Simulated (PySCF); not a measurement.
C2H7FOSi2: NMR shielding calculation

System: C2H7FOSi2.
Method: GIAO wB97X-D/pcseg-1 NMR shielding, non-relativistic, gas phase (PySCF 2.14.0).

Some settings of this run were made unusual or wrong on purpose. The geometry comes from this level: GFN2-xTB. Figures and captions count atoms from 1; the log counts them from 0 in places.

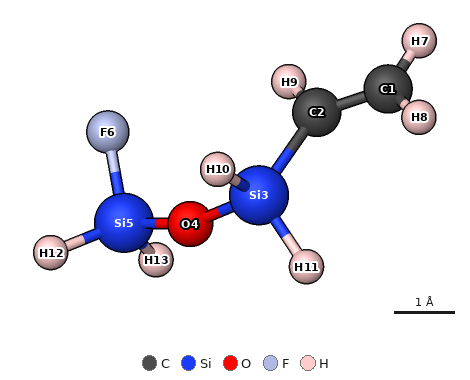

*The structure (ball-and-stick view, seen at a tilt; atoms are numbered from 1 in the order of the input).*

Bond lengths as drawn: C–C 1.32 Å, C–H 1.08 to 1.09 Å, C–Si 1.88 Å, F–Si 1.61 Å, H–Si 1.45 to 1.46 Å and O–Si 1.60 to 1.63 Å.

## Input
```
{"job": {"kind": "nmr", "xc": "wB97X-D", "basis": "pcseg-1", "pop": true, "grid": 0, "scf": {"max_cycle": 96}}, "charge": 0, "multiplicity": 1}
C      2.729811     0.015326    -0.223839
C      1.425113     0.240468    -0.254635
Si     0.189474    -0.422276     1.000707
O     -1.305553    -0.349140     0.351610
Si    -2.564241     0.131308    -0.515375
F     -2.205473     1.560981    -1.155473
H      3.410176     0.419299    -0.958387
H      3.179796    -0.591603     0.545953
H      1.029737     0.858339    -1.054283
H      0.143895     0.399414     2.212558
H      0.373168    -1.845506     1.285467
H     -3.677597     0.356040     0.384561
H     -2.732694    -0.772164    -1.636591
```

The first line tells a small driver script what to run in PySCF; the rest is the geometry in Å.

Hardware: 1 CPU thread, shared host.

Command:
```bash
OMP_NUM_THREADS=1 python <driver script> task.json out
```

## The program's output
```
final grid: 11936 points
cycle   1  E = -834.2393340898  dE =  5.667e-01  |g| = 8.090e-01  |ddm| = 3.598e+00
cycle   2  E = -834.2097481593  dE =  2.959e-02  |g| = 9.526e-01  |ddm| = 1.268e+00
cycle   3  E = -834.3648640065  dE = -1.551e-01  |g| = 5.210e-02  |ddm| = 6.421e-01
cycle   4  E = -834.3654269886  dE = -5.630e-04  |g| = 3.112e-02  |ddm| = 8.724e-02
cycle   5  E = -834.3656205629  dE = -1.936e-04  |g| = 8.790e-03  |ddm| = 3.035e-02
cycle   6  E = -834.3656343120  dE = -1.375e-05  |g| = 1.912e-03  |ddm| = 9.459e-03
cycle   7  E = -834.3656352526  dE = -9.406e-07  |g| = 3.992e-04  |ddm| = 2.564e-03
cycle   8  E = -834.3656353275  dE = -7.492e-08  |g| = 5.473e-05  |ddm| = 1.007e-03
cycle   9  E = -834.3656353298  dE = -2.285e-09  |g| = 1.980e-05  |ddm| = 1.826e-04
cycle  10  E = -834.3656353299  dE = -1.473e-10  |g| = 1.166e-05  |ddm| = 3.773e-05
converged SCF energy = -834.3656353299

GIAO shielding tensors (ppm)
atom      isotropic    diamagn.    paramagn.     s11        s22        s33       span
  0 C       57.585     253.403    -195.819    -68.241     58.939    182.056    250.298
  1 C       55.281     260.221    -204.940    -59.182     52.972    172.052    231.235
  2 Si     376.644     880.247    -503.603    343.372    358.542    428.019     84.647
  3 O      276.510     397.592    -121.082    235.280    256.112    338.138    102.857
  4 Si     383.892     878.983    -495.091    372.056    382.796    396.823     24.767
  5 F      344.400     469.303    -124.903    265.832    365.370    401.998    136.166
  6 H       25.406      29.022      -3.616     22.006     25.089     29.122      7.115
  7 H       25.824      30.418      -4.593     22.077     25.341     30.055      7.977
  8 H       25.278      33.305      -8.027     22.304     24.689     28.840      6.536
  9 H       26.540      29.985      -3.445     22.808     25.620     31.193      8.385
 10 H       26.683      30.170      -3.487     22.891     25.691     31.465      8.574
 11 H       26.973      28.549      -1.576     23.228     24.695     32.995      9.767
 12 H       26.916      29.652      -2.736     23.378     24.632     32.738      9.360
```

## Outcome

```csv
quantity,value
outcome,converged
total energy,−834.365635 hartree
HOMO,−9.96 eV
LUMO,1.29 eV
dipole moment,1.34 D
"isotropic shielding, C",55.3 to 57.6 ppm
"isotropic shielding, Si",376.6 to 383.9 ppm
"isotropic shielding, O",276.5 ppm
"isotropic shielding, F",344.4 ppm
"isotropic shielding, H",25.3 to 27.0 ppm
wall time,30 s
peak memory,0.83 GiB
```

## Diagnosis

Some settings of this run were drawn to be unusual or wrong; see grid = 0. It converged; results that depend on the unusual settings are not reference values.
